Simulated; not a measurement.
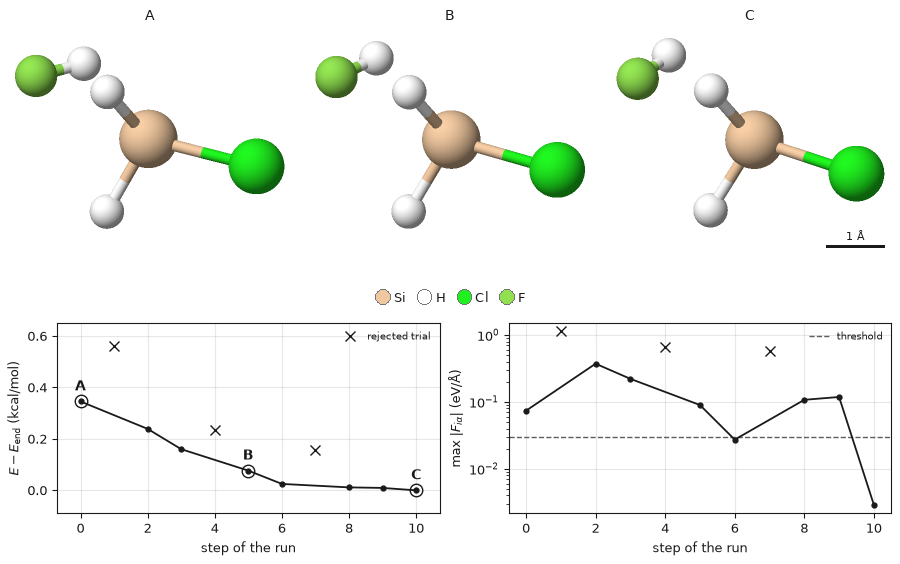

Frames of a relaxation of SiH3ClF (multiplicity 2), marked on the history of the run. The picture is a ball-and-stick view, seen from a free direction.

The run was meant to prepare an end point of a later path (reaction) calculation, from a guessed geometry; whether the relaxed structure still is that end point isn't judged here.

Level of theory: UKS PBE0/def2-SVP.

Input file:
```yaml
crystal:
  periodic: [false, false, false]
  atoms:
    - { symbol: Si, position_ang: [-0.169752, -0.29375, -0.092217] }
    - { symbol: H, position_ang: [-0.104396, -0.186569, 2.566642] }
    - { symbol: H, position_ang: [1.314792, -0.201112, -0.206346] }
    - { symbol: H, position_ang: [-0.831879, 1.038258, -0.205723] }
    - { symbol: Cl, position_ang: [-0.876043, -1.518094, -1.610695] }
    - { symbol: F, position_ang: [0.353178, 0.614568, 2.506639] }
magnetization:
  spin_polarized: true
  initial_magnetization: 1
basis:
  gaussian: { orbitals: def2-SVP }
hamiltonian:
  xc: pbe0
relax:
  f_tol: 0.03
  max_steps: 50
```

Launched with:
```bash
dft run input.yaml --threads 1 --pin off --max-ram 2048MiB --backend cpu --events-out ev --progress --plain --runs-dir out
```

Q: What happens along the run?

A: Over 7 accepted moves (10 points after the start) the energy falls by 0.35 kcal/mol. Largest force component: 0.074 eV/Å at the start, 0.0029 eV/Å at the end. The line search rejected the trial steps at points 1, 4, 7 of the run, counted from 0. The forces were under the threshold at step 6 (counted from 0), but the run went on from there. H2 moves most after the best rigid fit: 0.36 Å. Largest moves by element: H 0.36 Å, Cl 0.23 Å, Si 0.11 Å, F 0.09 Å. Among the contacts that change: Si1–Cl5 2.075 → 2.079 Å. The run took 37 s on 1 thread of Arm Neoverse V1 (shared host), peak memory 0.15 GiB. From step 0 to 5: H2 moves most (0.21 Å), energy −0.27 kcal/mol. From step 5 to 10: H2 moves most (0.16 Å), energy −0.08 kcal/mol.

Limits of the set-up: the start holds two separate molecules, 2.7 Å apart at their closest, whose relative position is a soft coordinate and is computed without a dispersion correction.
